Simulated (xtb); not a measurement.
Frequency calculation, with input and output: CH₆ClGeN (part 1 of 2)

System: CH₆ClGeN, SMILES [NH2][GeH2][CH2]Cl.
Method: GFN1-xTB (xtb 6.7.1 later snapshot).

The geometry was optimised with GFN1-xTB.

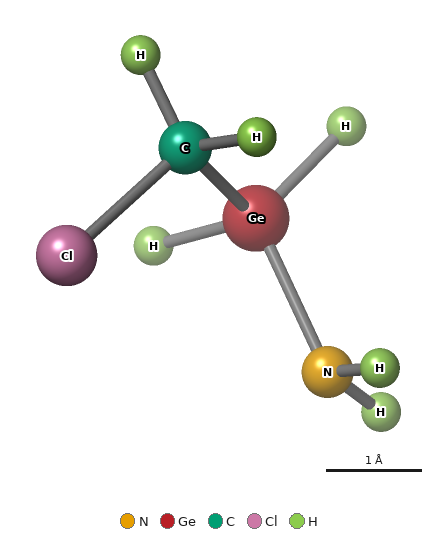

Figure 1. The input geometry (ball-and-stick view, seen at a tilt). Sticks mark near contacts.

The input (mol.xyz):
```
10
start
N     -1.20504500     0.47332000    -1.10234300
Ge    -0.39568300    -0.68447800     0.08417400
C      1.21940100     0.22611400     0.71054300
Cl     2.26476900     0.50808000    -0.71090900
H     -1.24115900     1.42649000    -0.77200600
H     -2.13495600     0.20074900    -1.38309600
H     -0.04697700    -1.91067100    -0.67610300
H     -1.25690600    -1.08542200     1.24261000
H      1.00204000     1.19240400     1.16902800
H      1.79452600    -0.34658600     1.43810300
```

File xcontrol:
```
$hess
   sccacc=0.3
$end
```

Hardware: 1 thread of Arm Neoverse V1, 24 GiB of memory available, shared host.

Command:
```bash
xtb mol.xyz --hess --gfn 1 -u 0 --input xcontrol | tee run.log
```

What the program printed:
```
* xtb version 6.7.1
   ID    Z sym.   atoms
    1    7 N      1
    2   32 Ge     2
    3    6 C      3
    4   17 Cl     4
    5    1 H      5-10

           -------------------------------------------------
          |                Calculation Setup                |
           -------------------------------------------------

          program call               : xtb mol.xyz --hess --gfn 1 -u 0 --input xcontrol
          coordinate file            : mol.xyz
          omp threads                :                     1

           -------------------------------------------------
          |                 G F N 1 - x T B                 |
           -------------------------------------------------

      * Hamiltonian:
        H0-scaling (s, p, d)           1.850000    2.250000    2.000000
        zeta-weighting                 0.000000
      * Dispersion:
        s8                             2.400000
        a1                             0.630000
        a2                             5.000000
        s9                             0.000000
      * Repulsion:
        kExp                           1.500000
        rExp                           1.000000
      * Coulomb:
        alpha                          2.000000
        third order                    atomic
        anisotropic                    false
      * Halogen bond correction:
        rad-scale                      1.300000
        damping                        0.440000

          ...................................................
          :                      SETUP                      :
          :.................................................:
          :  # basis functions                  40          :
          :  # atomic orbitals                  38          :
          :  # shells                           22          :
          :  # electrons                        26          :
          :  # halogen bonds                     1          :
          :  max. iterations                   250          :
          :  Hamiltonian                  GFN1-xTB          :
          :  restarted?                      false          :
          :  GBSA solvation                  false          :
          :  PC potential                    false          :
          :  electronic temp.          300.0000000     K    :
          :  accuracy                    1.0000000          :
          :  -> integral cutoff          0.2500000E+02      :
          :  -> integral neglect         0.1000000E-07      :
          :  -> SCF convergence          0.1000000E-05 Eh   :
          :  -> wf. convergence          0.2000000E-04 e    :
          :  Broyden damping             0.4000000          :
          :  net charge                          0          :
          :  unpaired electrons                  0          :
          ...................................................

 iter      E             dE          RMSdq      gap      omega  full diag
   1    -14.5333346 -0.145333E+02  0.575E+00    5.49       0.0  T
   2    -14.5577730 -0.244384E-01  0.344E+00    5.52       1.0  T
   3    -14.4983996  0.593734E-01  0.190E+00    5.77       1.0  T
   4    -14.5689176 -0.705180E-01  0.258E-01    5.64       1.0  T
   5    -14.5691626 -0.245030E-03  0.515E-02    5.59       1.0  T
   6    -14.5691654 -0.273113E-05  0.204E-02    5.61       1.5  T
   7    -14.5691671 -0.176831E-05  0.486E-03    5.61       6.5  T
   8    -14.5691673 -0.151609E-06  0.152E-03    5.61      20.9  T
   9    -14.5691673  0.365439E-08  0.152E-03    5.61      20.8  T
  10    -14.5691673 -0.360785E-07  0.373E-04    5.61      84.7  T
  11    -14.5691673 -0.244932E-08  0.711E-05    5.61     444.8  T
  12    -14.5691673 -0.827818E-10  0.106E-05    5.61    2990.2  T

   *** convergence criteria satisfied after 12 iterations ***

         #    Occupation            Energy/Eh            Energy/eV
      -------------------------------------------------------------
         1        2.0000           -0.9076017             -24.6971
       ...           ...                  ...                  ...
         7        2.0000           -0.5321115             -14.4795
         8        2.0000           -0.4922257             -13.3941
         9        2.0000           -0.4888927             -13.3034
        10        2.0000           -0.4696799             -12.7806
        11        2.0000           -0.4552656             -12.3884
        12        2.0000           -0.4327586             -11.7760
        13        2.0000           -0.4214556             -11.4684 (HOMO)
        14                         -0.2151836              -5.8554 (LUMO)
        15                         -0.1932865              -5.2596
        16                         -0.1812849              -4.9330
        17                         -0.1643535              -4.4723
        18                         -0.1604531              -4.3662
       ...                                ...                  ...
        38                          0.6088771              16.5684
      -------------------------------------------------------------
                  HL-Gap            0.2062720 Eh            5.6129 eV
             Fermi-level           -0.3183196 Eh           -8.6619 eV

 SCC (total)                   0 d,  0 h,  0 min,  0.008 sec
 SCC setup                      ...        0 min,  0.000 sec (  0.907%)
 Dispersion                     ...        0 min,  0.000 sec (  0.324%)
 classical contributions        ...        0 min,  0.000 sec (  0.124%)
 integral evaluation            ...        0 min,  0.002 sec ( 21.551%)
 iterations                     ...        0 min,  0.003 sec ( 37.888%)
 molecular gradient             ...        0 min,  0.003 sec ( 37.869%)
 printout                       ...        0 min,  0.000 sec (  1.136%)

         :::::::::::::::::::::::::::::::::::::::::::::::::::::
         ::                     SUMMARY                     ::
         :::::::::::::::::::::::::::::::::::::::::::::::::::::
         :: total energy             -14.466220362409 Eh    ::
         :: gradient norm              0.000022168223 Eh/a0 ::
         :: HOMO-LUMO gap              5.612945563436 eV    ::
         ::.................................................::
         :: SCC energy               -14.569167314032 Eh    ::
         :: -> electrostatic           0.033509375357 Eh    ::
         :: repulsion energy           0.106321062876 Eh    ::
         :: dispersion energy         -0.003374111253 Eh    ::
         :: halogen bond corr.         0.000000000000 Eh    ::
         :: add. restraining           0.000000000000 Eh    ::
         :: total charge              -0.000000000000 e     ::
         :::::::::::::::::::::::::::::::::::::::::::::::::::::

           -------------------------------------------------
          |                Numerical Hessian                |
           -------------------------------------------------
step length          :   0.00500
SCC accuracy         :   0.30000
Hessian scale factor :   1.00000
frozen atoms in %    :   0.00000    0
RMS gradient         :   0.00002
estimated CPU  time      0.01 min

writing file <hessian>, containing the non-mass-weighted Hessian matrix in atomic units (Eₕ/Bohr²).

 projected vibrational frequencies (cm⁻¹)
eigval :       -0.00    -0.00    -0.00     0.00     0.00     0.00
eigval :       60.52   138.77   170.83   199.92   449.52   546.96
eigval :      588.49   607.32   636.78   659.44   739.47   771.59
eigval :      811.05   860.32  1076.05  1155.29  1409.37  1485.73
eigval :     2101.91  2218.98  2995.47  3019.75  3435.44  3497.53
           -------------------------------------------------
          |                Property Printout                |
           -------------------------------------------------

    * Orbital Energies and Occupations

         #    Occupation            Energy/Eh            Energy/eV
      -------------------------------------------------------------
         1        2.0000           -0.9076018             -24.6971
         2        2.0000           -0.7432508             -20.2249
         3        2.0000           -0.6488859             -17.6571
         4        2.0000           -0.6166721             -16.7805
         5        2.0000           -0.5521818             -15.0256
         6        2.0000           -0.5434103             -14.7869
         7        2.0000           -0.5321115             -14.4795
         8        2.0000           -0.4922257             -13.3941
         9        2.0000           -0.4888927             -13.3034
        10        2.0000           -0.4696798             -12.7806
        11        2.0000           -0.4552656             -12.3884
        12        2.0000           -0.4327586             -11.7760
        13        2.0000           -0.4214556             -11.4684 (HOMO)
        14                         -0.2151836              -5.8554 (LUMO)
        15                         -0.1932862              -5.2596
        16                         -0.1812847              -4.9330
        17                         -0.1643533              -4.4723
        18                         -0.1604530              -4.3661
        19                         -0.1427893              -3.8855
        20                         -0.1043659              -2.8399
        21                         -0.0832101              -2.2643
        22                         -0.0725643              -1.9746
        23                         -0.0623630              -1.6970
        24                         -0.0488381              -1.3290
       ...                                ...                  ...
        38                          0.6088771              16.5684
      -------------------------------------------------------------
                  HL-Gap            0.2062720 Eh            5.6129 eV
             Fermi-level           -0.3183196 Eh           -8.6619 eV

  Mulliken/CM5 charges         n(s)   n(p)   n(d)
     1     -0.50343 -0.93956   1.499  4.004  0.000
     2      0.23149  0.12649   1.355  1.972  0.442
     3     -0.02006 -0.10519   1.075  2.945  0.000
     4     -0.09577 -0.10147   1.935  5.173 -0.012
     5      0.20446  0.39522   0.796  0.000  0.000
     6      0.20581  0.39621   0.794  0.000  0.000
     7     -0.04426  0.02657   1.044  0.000  0.000
     8     -0.05880  0.00865   1.059  0.000  0.000
     9      0.04060  0.09715   0.959  0.000  0.000
    10      0.03995  0.09592   0.960  0.000  0.000

Wiberg/Mayer (AO) data.
largest (>0.10) Wiberg bond orders for each atom

 ---------------------------------------------------------------------------
     #   Z sym  total        # sym  WBO       # sym  WBO       # sym  WBO
```
